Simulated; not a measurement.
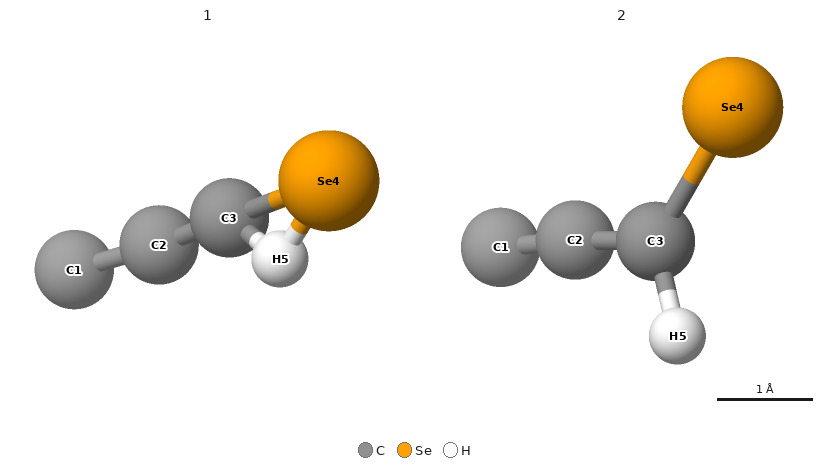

Two geometries of C3HSe (charge −1), drawn at one scale. One is the start of a relaxation, the other its converged end. Style: ball-and-stick. Shown from a free direction.

These are results of RKS PBE-D4/def2-SVPD, not measurements. (force threshold 0.03 eV/Å; at most 250 steps)

### Which of the two is the end point?

Structure 2 is the relaxed one. The largest move after the best rigid fit is that of H5, 0.84 Å. Largest moves by element: H 0.84 Å, Se 0.83 Å, C 0.36 Å. Among the contacts that change: Se4–H5 1.114 → 2.512 Å, C2–C3 1.264 → 1.379 Å, C3–Se4 1.757 → 1.840 Å, C3–H5 1.060 → 1.110 Å. Bonds break, among them: Se4–H5 (1.11 → 2.51 Å). Among the angles between lasting bonds that change: Se4–C3–H5 37.1° → 114.5°, C2–C3–Se4 179.2° → 129.1°, C2–C3–H5 142.8° → 116.5°. Over 9 accepted moves (10 points after the start) the energy falls by 203.7 kcal/mol. Largest force component: 22 eV/Å at the start, 0.0032 eV/Å at the end. The line search rejected the trial step at point 7 of the run, counted from 0. Cost: 26 s on 2 threads of Intel Xeon Platinum 8259CL @ 2.50GHz, on a shared host.
